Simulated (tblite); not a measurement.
# GFN2-xTB run of C2H10NSi+ (SMILES C[SiH2]C[NH3+])

Aim: the vertical ionisation energy of C2H10NSi+ at GFN2-xTB, from 2 runs. 

The calculation is run with tblite 0.8.0.

9 further runs of the same task are left out: 9 set aside as unsound or not needed.

## (1) The molecule

The species is C2H10NSi+ (14 atoms), meant as a singlet with charge +1. SMILES: `C[SiH2]C[NH3+]`. Geometry: relaxed at GFN2-xTB. This is one conformer, not always the lowest.

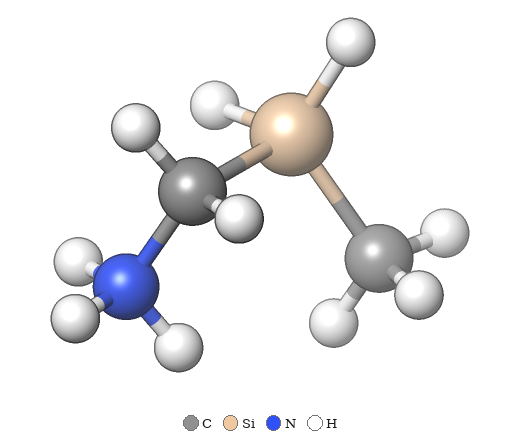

Viewed from a chosen angle; carbon grey, silicon light orange, nitrogen blue, hydrogen white.

## (2) Energy and gradient at GFN2-xTB

Contents of calc.py:

```python
import json
import numpy as np
from tblite.interface import Calculator

symbols = ["C", "Si", "C", "N", "H", "H", "H", "H", "H", "H", "H", "H", "H", "H"]
numbers = np.array([6, 14, 6, 7, 1, 1, 1, 1, 1, 1, 1, 1, 1, 1])
positions = np.array([  # bohr
    [-2.174187, 1.920302, 2.020968],
    [-0.519675, -1.255685, 2.019172],
    [2.093061, -0.878231, -0.580977],
    [0.967880, -0.217810, -3.080839],
    [-3.270606, 2.285662, 0.318022],
    [-3.504932, 2.006530, 3.581088],
    [-0.861753, 3.481499, 2.284754],
    [-2.138887, -3.245170, 0.967011],
    [0.783556, -1.908227, 4.344197],
    [3.423995, 0.602294, -0.070884],
    [3.173341, -2.611261, -0.801017],
    [-0.235592, -1.631401, -3.646680],
    [-0.059243, 1.420224, -2.904056],
    [2.323021, 0.031294, -4.450777],
])

calculator = Calculator("GFN2-xTB", numbers, positions, charge=1, uhf=0)
calculator.set("accuracy", 0.1)
calculator.add("spin-polarization", 1.0)
wfn = calculator.singlepoint()

print(f"total energy: {wfn.get('energy') * 627.5095:.8f} kcal/mol")
eps = np.atleast_2d(wfn.get("orbital-energies")) * 27.211386
occ = np.atleast_2d(wfn.get("orbital-occupations"))
filled = occ.sum(axis=0) if eps.shape[0] == 1 else occ[0]
homo = np.nonzero(filled > 0.5)[0].max()
print(f"HOMO {eps[0, homo]:.4f} eV")
if homo + 1 < eps.shape[1]:
    print(f"LUMO {eps[0, homo + 1]:.4f} eV, gap {eps[0, homo + 1] - eps[0, homo]:.4f} eV")
mu = wfn.get("dipole") * 2.541746
print(f"Dipole moment: {np.linalg.norm(mu):.4f} D, components " + " ".join(f"{c:.4f}" for c in mu))
q = wfn.get("charges")
g = wfn.get("gradient")
print("atom     charge      dE/dx        dE/dy        dE/dz   (Eh/bohr)")
for i, s in enumerate(symbols):
    print(f"{s:<2}{i + 1:<3} {q[i]:9.4f} {g[i, 0]:12.7f} {g[i, 1]:12.7f} {g[i, 2]:12.7f}")
print(f"gradient norm {np.linalg.norm(g):.6f} Eh/bohr")
out = {k: np.asarray(wfn.get(k)).tolist() for k in ("energy", "gradient", "charges", "dipole", "orbital-energies", "orbital-occupations")}
out.update(symbols=symbols, positions=(positions * 0.529177210903).tolist())
json.dump(out, open("results.json", "w"))
```

The run is started by

```sh
$ python calc.py
```

Standard output:

```text
------------------------------------------------------------
  cycle        total energy    energy error   density error
------------------------------------------------------------
      1     -13.40416106333  -1.3587131E+01   1.7387914E-01
      2     -13.55957551622  -1.5541445E-01   7.4189560E-02
      3     -13.57865198801  -1.9076472E-02   5.7303696E-02
      4     -13.58116918693  -2.5171989E-03   1.9131178E-02
      5     -13.58185988937  -6.9070244E-04   1.4177279E-02
      6     -13.58265328396  -7.9339459E-04   2.6708138E-03
      7     -13.58266935066  -1.6066703E-05   1.1225250E-03
      8     -13.58267044139  -1.0907258E-06   6.7284849E-04
      9     -13.58267071265  -2.7126144E-07   2.1161480E-04
     10     -13.58267072008  -7.4272268E-09   1.3320894E-04
     11     -13.58267077866  -5.8585925E-08   7.1720675E-05
     12     -13.58267079430  -1.5639610E-08   9.2207120E-06
     13     -13.58267079420   1.0077450E-10   5.1146538E-06
     14     -13.58267079435  -1.4440893E-10   6.2872675E-07
------------------------------------------------------------

 total:                                   0.011 sec
total energy: -8523.25495883 kcal/mol
HOMO -15.3219 eV
LUMO -9.1608 eV, gap 6.1611 eV
Dipole moment: 5.2612 D, components 1.3519 -0.3548 -5.0721
atom     charge      dE/dx        dE/dy        dE/dz   (Eh/bohr)
C 1     -0.2247   -0.0001470   -0.0001735   -0.0000230
Si2      0.4635   -0.0001024    0.0000590    0.0001725
C 3     -0.1585    0.0000908   -0.0000861   -0.0000846
N 4     -0.1254    0.0001173    0.0000836   -0.0000636
H 5      0.0530    0.0000115    0.0000457   -0.0000321
H 6      0.0683    0.0000062    0.0000268    0.0000540
H 7      0.0653    0.0001369    0.0001225    0.0000824
H 8     -0.0552   -0.0000515   -0.0000302   -0.0000159
H 9     -0.0239    0.0000100    0.0000023   -0.0000460
H 10     0.0760    0.0000255    0.0001139    0.0000607
H 11     0.0731    0.0000158   -0.0000188   -0.0000045
H 12     0.2618   -0.0000254   -0.0000683   -0.0000698
H 13     0.2638   -0.0000626   -0.0000831   -0.0000345
H 14     0.2629   -0.0000252    0.0000063    0.0000043
gradient norm 0.000488 Eh/bohr
```

It took 0.22 s on 1 thread of Intel Xeon at 2.50GHz (Skylake/Cascade Lake), shared host.

## (3) Doublet [C2H10NSi]2+, same level

Contents of start.xyz:

```xyz
14

C     -1.150530     1.016180     1.069450
Si    -0.275000    -0.664480     1.068500
C      1.107600    -0.464740    -0.307440
N      0.512180    -0.115260    -1.630310
H     -1.730730     1.209520     0.168290
H     -1.854730     1.061810     1.895030
H     -0.456020     1.842330     1.209040
H     -1.131850    -1.717270     0.511720
H      0.414640    -1.009790     2.298850
H      1.811900     0.318720    -0.037510
H      1.679260    -1.381820    -0.423880
H     -0.124670    -0.863300    -1.929740
H     -0.031350     0.751550    -1.536760
H      1.229290     0.016560    -2.355250
```

Contents of calc.py:

```python
import json
import numpy as np
from ase.io import read
from tblite.ase import TBLite
from ase.units import Debye

mol = read("start.xyz")
start = mol.get_positions()

mol.calc = TBLite(
    method="GFN2-xTB",
    charge=2,
    multiplicity=2,
    accuracy=0.1,
    spin_polarization=1.0,
)
print(f"E: {mol.get_potential_energy():.6f} eV")
print(f"Dipole: {np.linalg.norm(mol.get_dipole_moment()) / Debye:.4f} D")
for a, q in zip(mol, mol.get_charges()):
    print(f"{a.symbol}{a.index + 1} {q:+.4f}")
print("Forces (eV/angstrom):")
for a, F in zip(mol, mol.get_forces()):
    print(f"{a.symbol:<2} {F[0]:11.6f} {F[1]:11.6f} {F[2]:11.6f}")
json.dump(dict(energy=mol.get_potential_energy(), forces=mol.get_forces().tolist(), dipole=mol.get_dipole_moment().tolist(), charges=mol.get_charges().tolist(),
               symbols=mol.get_chemical_symbols(), start=start.tolist(), final=mol.positions.tolist()), open("results.json", "w"))
```

The run is started by

```sh
$ python calc.py
```

Standard output:

```text
------------------------------------------------------------
  cycle        total energy    energy error   density error
------------------------------------------------------------
      1     -12.53078887738  -1.2713759E+01   1.7965517E-01
      2     -12.73867878939  -2.0788991E-01   1.2728327E-01
      3     -12.88187362576  -1.4319484E-01   6.7905649E-02
      4     -12.88049964844   1.3739773E-03   9.5021044E-02
      5     -12.88271277591  -2.2131275E-03   8.0568672E-02
      6     -12.88413730990  -1.4245340E-03   7.7620628E-02
      7     -12.90553325376  -2.1395944E-02   2.1315872E-02
      8     -12.90317941972   2.3538340E-03   2.6779455E-02
      9     -12.90264980506   5.2961466E-04   2.7445381E-02
     10     -12.90540380420  -2.7539991E-03   1.6021419E-02
     11     -12.90629257779  -8.8877360E-04   5.2118397E-03
     12     -12.90638039855  -8.7820759E-05   3.9395110E-03
     13     -12.90639404117  -1.3642618E-05   4.2133024E-03
     14     -12.90640814408  -1.4102910E-05   3.7190362E-03
     15     -12.90643574291  -2.7598825E-05   1.3441116E-03
     16     -12.90643662457  -8.8166446E-07   9.9476826E-04
     17     -12.90643733367  -7.0910091E-07   6.5203755E-04
     18     -12.90643830649  -9.7281814E-07   2.6160245E-04
     19     -12.90643845083  -1.4434385E-07   5.8263701E-05
     20     -12.90643846087  -1.0031842E-08   8.3083967E-06
     21     -12.90643846104  -1.7843327E-10   3.3837449E-06
     22     -12.90643846105  -3.2684966E-13   2.9697660E-06
     23     -12.90643846107  -2.1513458E-11   1.0098507E-06
------------------------------------------------------------

 total:                                   0.031 sec
E: -351.202079 eV
Dipole: 2.0836 D
C1 -0.2022
Si2 +0.5581
C3 -0.1458
N4 -0.1345
H5 +0.1548
H6 +0.1722
H7 +0.1677
H8 +0.1176
H9 +0.1273
H10 +0.1496
H11 +0.1541
H12 +0.2869
H13 +0.2849
H14 +0.3094
Forces (eV/angstrom):
C    -0.352780    0.789854   -0.066378
Si    0.367275   -0.401958    0.303179
C    -0.097392    0.339597   -0.766915
N    -0.081191   -0.102693    0.477439
H    -0.074360   -0.108072   -0.206849
H    -0.129406   -0.159033    0.301936
H     0.239208    0.103142    0.063280
H    -0.338508   -0.356058   -0.081853
H     0.070885   -0.104101    0.506614
H     0.132419    0.110396    0.139144
H     0.064634   -0.230148    0.120601
H    -0.003270   -0.075697   -0.317211
H     0.044054    0.171290   -0.284842
H     0.158433    0.023480   -0.188145
```

It took 1.4 s on 1 thread of Intel Xeon at 2.50GHz (Skylake/Cascade Lake), shared host.

## (4) Outcome

At GFN2-xTB:

| quantity | value |
| --- | --- |
| singlet C2H10NSi+: total energy | -13.58267 Eh |
| singlet C2H10NSi+: HOMO energy | -15.32 eV |
| singlet C2H10NSi+: LUMO energy | -9.16 eV |
| singlet C2H10NSi+: HOMO–LUMO gap | 6.16 eV |
| singlet C2H10NSi+: largest force on an atom | 0.012 eV/Å |
| doublet [C2H10NSi]2+: total energy | -12.90644 Eh |
| doublet [C2H10NSi]2+: largest force on an atom | 0.868 eV/Å |
| vertical ionisation energy (to the doublet dication) | 18.401 eV |

What this shows: The vertical ionisation energy comes to 18.40 eV (1775 kJ/mol). xTB total energies overstate such differences by several eV unless an empirical shift is taken off; none is applied here. Mulliken charges (singlet C2H10NSi+) run from -0.22 on C1 to +0.46 on Si2. Mulliken charges (doublet [C2H10NSi]2+) run from -0.20 on C1 to +0.56 on Si2.
